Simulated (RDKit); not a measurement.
# Geometry relaxation, with input and output: CH9NSi2

System: CH9NSi2, SMILES C[SiH2]N[SiH3].
Method: UFF (RDKit 2026.09.1).

The geometry comes from this level: PBE0-D4/def2-TZVP.

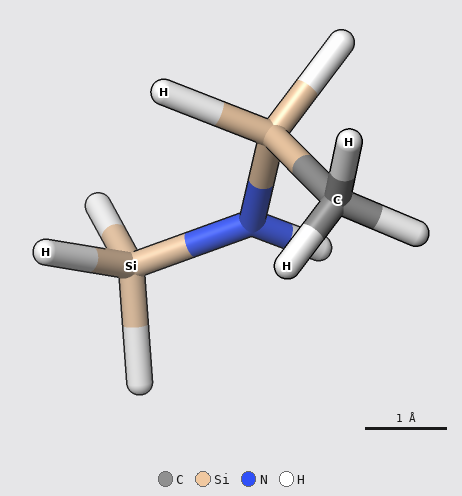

*The structure as given in the input (stick view, seen at a tilt).*

Bond lengths as drawn: C–H 1.09 Å, C–Si 1.87 Å, H–N 1.01 Å, H–Si 1.48 to 1.49 Å and N–Si 1.72 to 1.73 Å.

Input file (run.py)
```python
# UFF minimise with RDKit
import json
import numpy as np
from rdkit import Chem
from rdkit.Chem import AllChem
from rdkit.Chem import rdDetermineBonds

mol = Chem.MolFromXYZFile("mol.xyz")
rdDetermineBonds.DetermineBonds(mol, charge=0)
print("perceived SMILES:", Chem.MolToSmiles(Chem.RemoveHs(mol)))
symbols = [a.GetSymbol() for a in mol.GetAtoms()]
start = mol.GetConformer().GetPositions().copy()

ff = AllChem.UFFGetMoleculeForceField(mol)
e0 = ff.CalcEnergy()
print(f"start   E = {e0:.5f} kcal/mol")
path, flag, n = [], 1, 0
while flag and n < 2000:
    flag = ff.Minimize(maxIts=20, forceTol=0.0001)
    n += 20
    path.append((n, ff.CalcEnergy(), mol.GetConformer().GetPositions().tolist()))
    print(f"{n:5d}   E = {path[-1][1]:.5f} kcal/mol")
print("converged" if flag == 0 else "iteration limit reached")
final = mol.GetConformer().GetPositions()
for a, p in zip(symbols, final):
    print(f"{a:<2} {p[0]:11.5f} {p[1]:11.5f} {p[2]:11.5f}")
print(f"energy gained {e0 - path[-1][1]:.4f} kcal/mol")
json.dump(dict(symbols=symbols, start=start.tolist(), start_energy=e0, energy=path[-1][1], final=final.tolist(), path=path, success=flag == 0), open("results.json", "w"))
```

File mol.xyz
```
13

C      0.548000     2.005600    -0.681400
Si    -0.416900     0.418300    -0.851600
N      0.330700    -0.910900    -0.035400
Si    -0.254700    -1.802600     1.318600
H      0.048800     2.818700    -1.215900
H      0.644700     2.292400     0.368400
H      1.553200     1.899700    -1.098200
H     -0.565400     0.112100    -2.303700
H     -1.769200     0.566800    -0.250900
H      1.189600    -1.253400    -0.443100
H     -1.238600    -0.954600     2.037800
H      0.874300    -2.146100     2.226000
H     -0.924100    -3.080700     0.944100
```

Hardware: 1 thread of Intel Xeon @ 2.50GHz (Skylake/Cascade Lake), 12 GiB of memory available, shared host.

Command:
```bash
python run.py
```

Log
```
perceived SMILES: C[SiH2]N[SiH3]
start   E = 18.92209 kcal/mol
   20   E = 1.53159 kcal/mol
   40   E = -0.44048 kcal/mol
   60   E = -0.90060 kcal/mol
   80   E = -1.24053 kcal/mol
  100   E = -1.36703 kcal/mol
  120   E = -1.40646 kcal/mol
  140   E = -1.41662 kcal/mol
  160   E = -1.41887 kcal/mol
  180   E = -1.41928 kcal/mol
  200   E = -1.41939 kcal/mol
  220   E = -1.41940 kcal/mol
  240   E = -1.41941 kcal/mol
  260   E = -1.41941 kcal/mol
  280   E = -1.41941 kcal/mol
  300   E = -1.41941 kcal/mol
  320   E = -1.41941 kcal/mol
converged
C      0.51406     2.01429    -0.98156
Si    -0.40852     0.49741    -0.40672
N      0.63875    -0.45270     0.69198
Si    -0.27961    -1.90966     1.18164
H     -0.13389     2.60510    -1.66095
H      0.79131     2.63275    -0.10337
H      1.43248     1.70523    -1.52157
H     -0.77424    -0.31603    -1.57666
H     -1.62600     0.91509     0.30520
H      1.45053    -0.78422     0.12461
H     -1.49228    -1.51091     1.91262
H      0.55928    -2.74032     2.05792
H     -0.65145    -2.69073    -0.00844
energy gained 20.3415 kcal/mol
```

Trajectory as extended XYZ (Å, eV, eV/Å), 15 of the 16 frames kept, from step=20 to step=320
```
13
Properties=species:S:1:pos:R:3 step=20 energy=0.06642
C     0.4486    2.0675   -0.7469
Si   -0.3062    0.3618   -0.7385
N     0.7601   -0.7221    0.2190
Si   -0.2623   -1.7476    1.2782
H    -0.2166    2.7471   -1.3192
H     0.5615    2.3847    0.3163
H     1.4460    1.9640   -1.2263
H    -0.4490   -0.1107   -2.1003
H    -1.6820    0.4971   -0.1325
H     1.3347   -1.3465   -0.4031
H    -1.2522   -0.9373    2.0180
H     0.5600   -2.4002    2.3040
H    -0.9222   -2.7925    0.5461
13
Properties=species:S:1:pos:R:3 step=40 energy=-0.01910
C     0.4476    2.0672   -0.7986
Si   -0.3021    0.3620   -0.6651
N     0.7564   -0.6593    0.3574
Si   -0.2823   -1.7805    1.2978
H    -0.2144    2.7146   -1.4076
H     0.5523    2.5048    0.2164
H     1.4483    2.0047   -1.2747
H    -0.4059   -0.2490   -2.0017
H    -1.6382    0.4930   -0.0765
H     1.3193   -1.2432   -0.2926
H    -1.2452   -1.0073    2.1005
H     0.5767   -2.5698    2.1937
H    -0.9921   -2.6719    0.3657
13
Properties=species:S:1:pos:R:3 step=60 energy=-0.03905
C     0.4669    2.0576   -0.8914
Si   -0.3304    0.4003   -0.5664
N     0.7299   -0.5475    0.5240
Si   -0.2922   -1.8372    1.2645
H    -0.1763    2.6521   -1.5746
H     0.5896    2.6019    0.0705
H     1.4622    1.9049   -1.3558
H    -0.5184   -0.3010   -1.8474
H    -1.6443    0.6407    0.0524
H     1.4417   -1.0215   -0.0764
H    -1.2812   -1.2187    2.1568
H     0.5637   -2.7574    2.0437
H    -0.9908   -2.6090    0.2147
13
Properties=species:S:1:pos:R:3 step=80 energy=-0.05379
C     0.4914    2.0457   -0.9332
Si   -0.3637    0.4394   -0.4966
N     0.6870   -0.5040    0.6025
Si   -0.2933   -1.8711    1.2314
H    -0.1487    2.6309   -1.6272
H     0.6634    2.6328   -0.0078
H     1.4640    1.8321   -1.4228
H    -0.6131   -0.3358   -1.7241
H    -1.6388    0.7558    0.1649
H     1.4383   -0.9216    0.0090
H    -1.3714   -1.3542    2.0885
H     0.5740   -2.7486    2.0236
H    -0.8688   -2.6361    0.1067
13
Properties=species:S:1:pos:R:3 step=100 energy=-0.05928
C     0.5067    2.0288   -0.9640
Si   -0.3903    0.4742   -0.4423
N     0.6567   -0.4685    0.6607
Si   -0.2866   -1.8977    1.2023
H    -0.1388    2.6113   -1.6554
H     0.7363    2.6384   -0.0655
H     1.4489    1.7525   -1.4818
H    -0.7099   -0.3196   -1.6410
H    -1.6335    0.8475    0.2444
H     1.4543   -0.8282    0.0901
H    -1.4400   -1.4461    1.9986
H     0.5700   -2.7567    2.0332
H    -0.7534   -2.6705    0.0352
13
Properties=species:S:1:pos:R:3 step=120 energy=-0.06099
C     0.5093    2.0236   -0.9702
Si   -0.3970    0.4834   -0.4314
N     0.6498   -0.4644    0.6694
Si   -0.2827   -1.9008    1.1959
H    -0.1355    2.6094   -1.6571
H     0.7547    2.6378   -0.0791
H     1.4442    1.7392   -1.4945
H    -0.7293   -0.3228   -1.6155
H    -1.6329    0.8731    0.2658
H     1.4494   -0.8176    0.0981
H    -1.4600   -1.4729    1.9698
H     0.5670   -2.7497    2.0428
H    -0.7167   -2.6729    0.0207
13
Properties=species:S:1:pos:R:3 step=140 energy=-0.06143
C     0.5127    2.0169   -0.9785
Si   -0.4049    0.4931   -0.4135
N     0.6421   -0.4555    0.6858
Si   -0.2811   -1.9077    1.1855
H    -0.1349    2.6061   -1.6603
H     0.7810    2.6347   -0.0966
H     1.4358    1.7144   -1.5135
H    -0.7621   -0.3164   -1.5894
H    -1.6273    0.9027    0.2948
H     1.4516   -0.7926    0.1188
H    -1.4829   -1.4988    1.9295
H     0.5616   -2.7427    2.0528
H    -0.6712   -2.6888   -0.0005
13
Properties=species:S:1:pos:R:3 step=180 energy=-0.06155
C     0.5137    2.0148   -0.9811
Si   -0.4079    0.4967   -0.4080
N     0.6393   -0.4533    0.6909
Si   -0.2798   -1.9094    1.1825
H    -0.1341    2.6053   -1.6609
H     0.7896    2.6329   -0.1023
H     1.4331    1.7069   -1.5202
H    -0.7721   -0.3157   -1.5788
H    -1.6262    0.9131    0.3033
H     1.4506   -0.7854    0.1237
H    -1.4906   -1.5090    1.9152
H     0.5596   -2.7412    2.0572
H    -0.6548   -2.6903   -0.0067
13
Properties=species:S:1:pos:R:3 step=200 energy=-0.06155
C     0.5139    2.0147   -0.9812
Si   -0.4081    0.4969   -0.4076
N     0.6392   -0.4531    0.6912
Si   -0.2798   -1.9093    1.1822
H    -0.1340    2.6053   -1.6608
H     0.7900    2.6330   -0.1025
H     1.4330    1.7065   -1.5206
H    -0.7726   -0.3163   -1.5781
H    -1.6262    0.9135    0.3038
H     1.4505   -0.7854    0.1236
H    -1.4911   -1.5096    1.9148
H     0.5596   -2.7407    2.0574
H    -0.6539   -2.6902   -0.0073
13
Properties=species:S:1:pos:R:3 step=220 energy=-0.06155
C     0.5140    2.0143   -0.9814
Si   -0.4084    0.4972   -0.4069
N     0.6389   -0.4528    0.6918
Si   -0.2796   -1.9096    1.1817
H    -0.1339    2.6051   -1.6609
H     0.7909    2.6328   -0.1031
H     1.4326    1.7055   -1.5213
H    -0.7739   -0.3160   -1.5771
H    -1.6261    0.9146    0.3048
H     1.4506   -0.7845    0.1244
H    -1.4919   -1.5104    1.9131
H     0.5594   -2.7404    2.0577
H    -0.6521   -2.6906   -0.0081
13
Properties=species:S:1:pos:R:3 step=240 energy=-0.06155
C     0.5140    2.0143   -0.9815
Si   -0.4084    0.4973   -0.4069
N     0.6388   -0.4528    0.6918
Si   -0.2797   -1.9096    1.1817
H    -0.1339    2.6051   -1.6609
H     0.7911    2.6328   -0.1032
H     1.4326    1.7055   -1.5214
H    -0.7739   -0.3161   -1.5769
H    -1.6261    0.9148    0.3049
H     1.4505   -0.7844    0.1244
H    -1.4920   -1.5106    1.9130
H     0.5594   -2.7404    2.0578
H    -0.6519   -2.6906   -0.0083
13
Properties=species:S:1:pos:R:3 step=260 energy=-0.06155
C     0.5140    2.0143   -0.9815
Si   -0.4085    0.4974   -0.4068
N     0.6388   -0.4527    0.6919
Si   -0.2796   -1.9096    1.1817
H    -0.1339    2.6051   -1.6609
H     0.7912    2.6328   -0.1033
H     1.4325    1.7053   -1.5215
H    -0.7741   -0.3160   -1.5768
H    -1.6260    0.9150    0.3051
H     1.4505   -0.7843    0.1246
H    -1.4922   -1.5108    1.9128
H     0.5593   -2.7403    2.0579
H    -0.6516   -2.6907   -0.0083
13
Properties=species:S:1:pos:R:3 step=280 energy=-0.06155
C     0.5141    2.0143   -0.9815
Si   -0.4085    0.4974   -0.4068
N     0.6388   -0.4527    0.6919
Si   -0.2796   -1.9096    1.1817
H    -0.1339    2.6051   -1.6609
H     0.7913    2.6328   -0.1033
H     1.4325    1.7053   -1.5215
H    -0.7742   -0.3160   -1.5767
H    -1.6260    0.9150    0.3051
H     1.4505   -0.7843    0.1246
H    -1.4922   -1.5109    1.9127
H     0.5593   -2.7403    2.0579
H    -0.6516   -2.6907   -0.0084
13
Properties=species:S:1:pos:R:3 step=300 energy=-0.06155
C     0.5141    2.0143   -0.9816
Si   -0.4085    0.4974   -0.4067
N     0.6388   -0.4527    0.6920
Si   -0.2796   -1.9097    1.1816
H    -0.1339    2.6051   -1.6609
H     0.7913    2.6328   -0.1034
H     1.4325    1.7052   -1.5216
H    -0.7742   -0.3160   -1.5767
H    -1.6260    0.9151    0.3052
H     1.4505   -0.7842    0.1246
H    -1.4923   -1.5109    1.9126
H     0.5593   -2.7403    2.0579
H    -0.6515   -2.6907   -0.0084
13
Properties=species:S:1:pos:R:3 step=320 energy=-0.06155
C     0.5141    2.0143   -0.9816
Si   -0.4085    0.4974   -0.4067
N     0.6388   -0.4527    0.6920
Si   -0.2796   -1.9097    1.1816
H    -0.1339    2.6051   -1.6609
H     0.7913    2.6328   -0.1034
H     1.4325    1.7052   -1.5216
H    -0.7742   -0.3160   -1.5767
H    -1.6260    0.9151    0.3052
H     1.4505   -0.7842    0.1246
H    -1.4923   -1.5109    1.9126
H     0.5593   -2.7403    2.0579
H    -0.6514   -2.6907   -0.0084
```

Results in brief

- outcome: converged
- total energy: −0.002262 hartree
- peak memory: 0.075 GiB

Time and hardware: the RDKit run behind this (13 atoms in its input) needed 0.28 s of wall time on one thread of Intel Xeon Platinum 8175M (Skylake/Cascade Lake). The machine was shared with other jobs.
